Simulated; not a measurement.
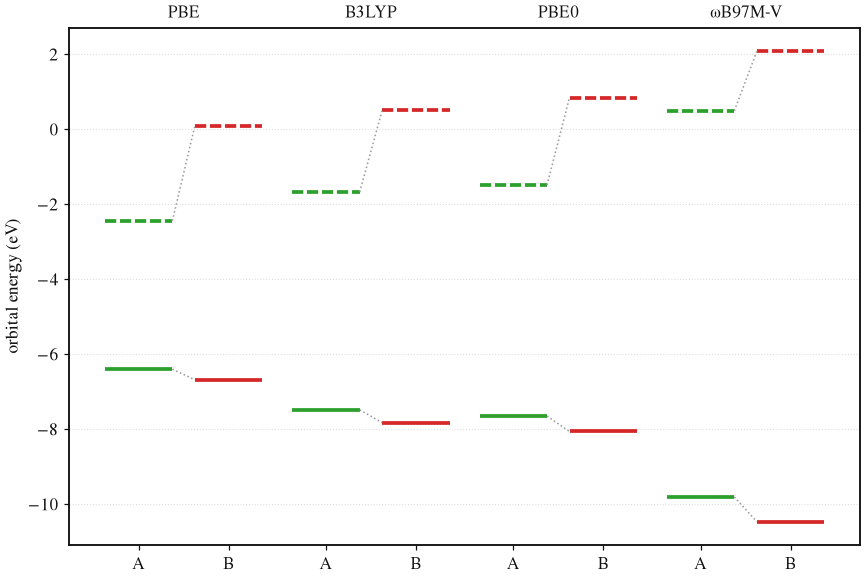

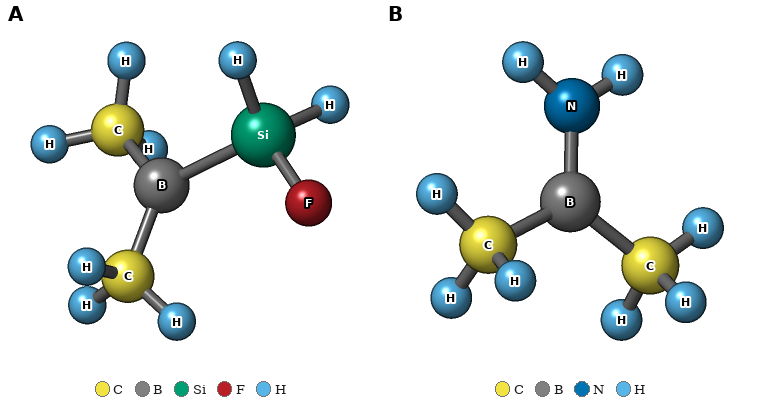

One change: A, C₂H₈BFSi (SMILES CB(C)[SiH2]F), becomes B, C₂H₈BN (SMILES CB(C)N). SiH₂F (bound through Si) on B is replaced by NH₂. HOMO (solid) and LUMO (dashed) computed in def2-TZVPP at PBE0-D4/def2-TZVP geometries, both minima by their frequencies, gas phase. Empty levels above zero depend strongly on the basis.

Question: What does the change do to HOMO and LUMO?

Answer: PBE: the HOMO falls by 0.29 eV, the LUMO rises by 2.54 eV, and the separation goes from 3.96 to 6.78 eV. B3LYP: the HOMO falls by 0.34 eV, the LUMO rises by 2.18 eV, and the separation goes from 5.81 to 8.33 eV. PBE0: the HOMO falls by 0.41 eV, the LUMO rises by 2.34 eV, and the separation goes from 6.17 to 8.91 eV. ωB97M-V: the HOMO falls by 0.66 eV, the LUMO rises by 1.59 eV, and the separation goes from 10.30 to 12.55 eV.

Question: Do the functionals agree on the effect?

Answer: They agree on the direction for both levels; the HOMO shift lies between −0.66 and −0.29 eV and the LUMO shift between 1.59 and 2.54 eV, while the separations themselves differ by up to 6.3 eV between functionals.

Note: one conformer of each flexible molecule.
